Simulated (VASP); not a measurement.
# How biaxial strain in the (111) plane changes CdS (F-43m), part 2 of 2

Wanted: the response of CdS to biaxial strain in the (111) plane, as a table, with a fit that predicts a row left out.

VASP 6.6.1, plane waves and PAW; the level of theory is named at each step.

So far. Step 5 (Band edges, r2SCAN with spin-orbit coupling): The run ends at a pressure of 2.30 GPa, with forces up to 0.038 eV/Å.

### 6. The table

Runs beyond LDA use the data sets made with LDA; this shifts their levels slightly, and their total energies have another zero (at TB-mBJ, which has no energy functional, they mean nothing).

The other members went through these steps as far as the tables show, with the same cutoff and, step by step, the same mesh; 42 runs are not shown. The session took 5.5 core hours (wall time by ranks) on a shared machine.

| in-plane strain (%) | strain along the normal (%) | in-plane stress, tension positive (GPa) | energy above the unstrained row (meV/atom) | gap on the mesh, LDA (eV) |
| --- | --- | --- | --- | --- |
| -2.000 | 1.934 | -2.161 | 7.005 | 0.932 |
| -1.500 | 1.455 | -1.616 | 4.036 | 0.945 |
| -1.000 | 0.971 | -1.077 | 1.882 | 0.955 |
| -0.500 | 0.489 | -0.537 | 0.537 | 0.961 |
| 0 | 0.000 | -0.007 | 0.000 | 0.965 |
| 0.500 | -0.467 | 0.531 | 0.254 | 0.928 |
| 1.000 | -0.938 | 1.066 | 1.313 | 0.891 |
| 1.500 | -1.398 | 1.596 | 3.163 | 0.855 |
| 2.000 | -1.868 | 2.117 | 5.816 | 0.821 |

Slopes at zero strain, from cubics through all rows: strain ratio -0.955, stress over strain 107 GPa.

Band edges at TB-mBJ with spin-orbit coupling, counted from the valence-band top at Γ, spin-orbit pairs averaged, with one row partly withheld:

| in-plane strain (%) | gap (eV) | conduction band at Γ (eV) | Δ or X valley along z (eV) | Δ or X valley along x (eV) | L valley along [111] (eV) | L valley along [-111] (eV) | second valence level below the top (eV) | third valence level below the top (eV) |
| --- | --- | --- | --- | --- | --- | --- | --- | --- |
| -2.000 | 2.643 | 2.644 | 4.545 | 4.545 | 4.581 | 4.255 | 0.020 | 0.174 |
| -1.500 | 2.659 | 2.659 | 4.595 | 4.595 | 4.528 | 4.287 | 0.018 | 0.130 |
| -1.000 | 2.671 | 2.671 | 4.638 | 4.638 | 4.475 | 4.317 | 0.017 | 0.088 |
| -0.500 | 2.679 | 2.679 | 4.674 | 4.674 | 4.423 | 4.345 | 0.014 | 0.050 |
| 0 | 2.684 | 2.685 | 4.703 | 4.703 | 4.373 | 4.373 | 0.000 | 0.025 |
| 0.500 | 2.655 | 2.656 | 4.692 | 4.692 | ? | 4.367 | 0.030 | 0.050 |
| 1.000 | 2.622 | 2.622 | 4.672 | 4.672 | 4.212 | 4.358 | 0.062 | 0.079 |
| 1.500 | 2.588 | 2.588 | 4.646 | 4.646 | 4.135 | 4.349 | 0.091 | 0.108 |
| 2.000 | 2.553 | 2.553 | 4.615 | 4.615 | 4.059 | 4.340 | 0.120 | 0.136 |

Conduction masses, in electron masses:

| in-plane strain (%) | conduction mass at Γ, along the axis | conduction mass at Γ, across it |
| --- | --- | --- |
| -2.000 | 0.223 | 0.259 |
| -1.500 | 0.227 | 0.254 |
| -1.000 | 0.233 | 0.250 |
| -0.500 | 0.239 | 0.247 |
| 0 | 0.245 | 0.244 |
| 0.500 | 0.248 | 0.239 |
| 1.000 | 0.254 | 0.239 |
| 1.500 | 0.258 | 0.236 |
| 2.000 | 0.261 | 0.235 |

Band edges at r2SCAN with spin-orbit coupling, counted from the valence-band top at Γ, spin-orbit pairs averaged:

| in-plane strain (%) | gap (eV) | conduction band at Γ (eV) | Δ or X valley along z (eV) | Δ or X valley along x (eV) | L valley along [111] (eV) | L valley along [-111] (eV) | second valence level below the top (eV) | third valence level below the top (eV) |
| --- | --- | --- | --- | --- | --- | --- | --- | --- |
| -2.000 | 1.622 | 1.623 | 3.618 | 3.618 | 3.758 | 3.386 | 0.026 | 0.195 |
| -1.500 | 1.636 | 1.637 | 3.667 | 3.667 | 3.695 | 3.419 | 0.025 | 0.146 |
| -1.000 | 1.647 | 1.647 | 3.708 | 3.708 | 3.632 | 3.450 | 0.022 | 0.100 |
| -0.500 | 1.653 | 1.654 | 3.743 | 3.743 | 3.571 | 3.481 | 0.017 | 0.061 |
| 0 | 1.657 | 1.657 | 3.769 | 3.769 | 3.510 | 3.510 | 0.000 | 0.036 |
| 0.500 | 1.626 | 1.626 | 3.757 | 3.757 | 3.420 | 3.505 | 0.031 | 0.060 |
| 1.000 | 1.589 | 1.589 | 3.734 | 3.734 | 3.329 | 3.497 | 0.065 | 0.091 |
| 1.500 | 1.552 | 1.552 | 3.707 | 3.707 | 3.242 | 3.489 | 0.096 | 0.121 |
| 2.000 | 1.515 | 1.515 | 3.674 | 3.674 | 3.157 | 3.482 | 0.125 | 0.150 |

Conduction masses, in electron masses:

| in-plane strain (%) | conduction mass at Γ, along the axis | conduction mass at Γ, across it |
| --- | --- | --- |
| -2.000 | 0.145 | 0.165 |
| -1.500 | 0.148 | 0.163 |
| -1.000 | 0.151 | 0.161 |
| -0.500 | 0.155 | 0.160 |
| 0 | 0.156 | 0.157 |
| 0.500 | 0.159 | 0.155 |
| 1.000 | 0.162 | 0.153 |
| 1.500 | 0.164 | 0.151 |
| 2.000 | 0.165 | 0.149 |

### 7. A fit to the known rows

The quantity to fit is the splitting of the L valleys ([111] less [-111]) at TB-mBJ with spin-orbit coupling: 0.326, 0.241, 0.158, 0.078, 0.000, -0.146, -0.215, -0.281 eV in the rows shown.

A least-squares parabola through the 8 rows shown, with d the strain along the axis less the strain across it, in %: E = 0.001300 d² + 0.07775 d + 2.66e-5 (eV), r.m.s. residual 1.4e-4 eV.

At d = -0.9674 this predicts -0.0740 eV.

### 8. Prediction against calculation

The calculation gives -0.0742 eV, so the prediction is 0.0002 eV too high.

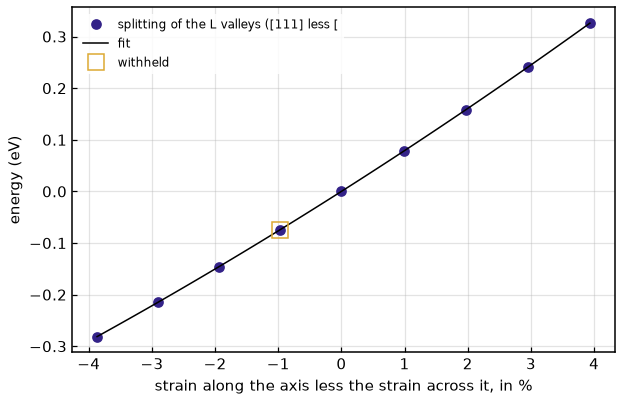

The rows, the fit and the withheld row.

The splitting is Ξu times 8/9 of d, with d as a fraction, so the linear term gives Ξu = 8.7 eV.

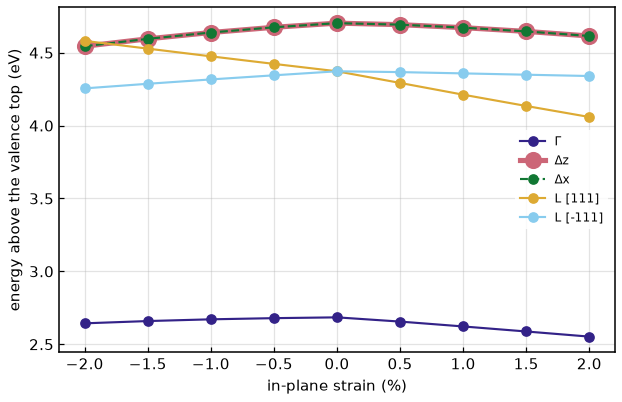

Conduction valleys at TB-mBJ with spin-orbit coupling.

### 9. Results

| Quantity | Value |
| --- | --- |
| ratio of normal to in-plane strain | -0.955 |
| biaxial modulus | 107 GPa |
| gap of the unstrained cell, TB-mBJ with spin-orbit coupling | 2.68 eV |
| gap of the unstrained cell, r2SCAN with spin-orbit coupling | 1.66 eV |
| shear deformation potential Ξu of the L valleys | 8.7 eV |
| error of the predicted row | 0.2 meV |

As a check, the curvature of the energy gives 107 GPa for the same modulus (energy per volume = M × strain²), 0 % from the slope of the stress. At TB-mBJ with spin-orbit coupling the lowest conduction valley is Γ throughout, and the gap runs between 2.55 and 2.68 eV. At r2SCAN with spin-orbit coupling the lowest conduction valley is Γ throughout, and the gap runs between 1.51 and 1.66 eV. Hole masses are left out throughout, since the top bands are degenerate or cross in many series; of conduction masses, those of the Γ, L and (for Si and Ge under (001) strain) Δ valleys are kept where they change by under an eighth between rows. TB-mBJ is a potential fitted for gaps; it has no energy functional, so its total energies and forces mean nothing, and its bands tend to come out too narrow. r2SCAN opens gaps somewhat over GGA but leaves them below measured values as a rule. Δ or X levels are the lowest on their line, refined by a parabola unless they lie at X; the gap is read from all points sampled and can differ from the lowest valley by some meV, or by tens of meV where strain moves the valence top off Γ. Temperature, zero-point motion and excitons are left out.

Wall times in the study that this comes from, which may hold more runs than are used here (VASP, CdS, 2 atoms, cutoff 450 eV), on shared hosts:

| run | level | k-mesh | hardware | runs | wall time |
| --- | --- | --- | --- | --- | --- |
| cell relaxation | LDA | 9×9×9 | 12 MPI ranks of Intel Xeon 6975P-C (Granite Rapids) | 2 | 4.8 to 6.8 s each |
| relaxation of atoms | LDA | 9×9×9 | 3 MPI ranks of Intel Xeon 6975P-C (Granite Rapids) | 26 | 8 to 32 s each |
| SCF and bands | TB-mBJ, spin-orbit | 7×7×7 | 3 MPI ranks of Intel Xeon 6975P-C (Granite Rapids) | 9 | 2.4 to 5.9 min each |
| SCF and bands | r2SCAN, spin-orbit | 7×7×7 | 3 MPI ranks of Intel Xeon 6975P-C (Granite Rapids) | 9 | 3.4 to 6.9 min each |

[Hosts, paths, dates, database ids (printed as entryN), source tags and the programs' standing remarks are cut or masked in the printed files.]

[In band tables of VASP the shares of atoms and orbitals are scaled to a sum of 1 inside the atoms' spheres.]
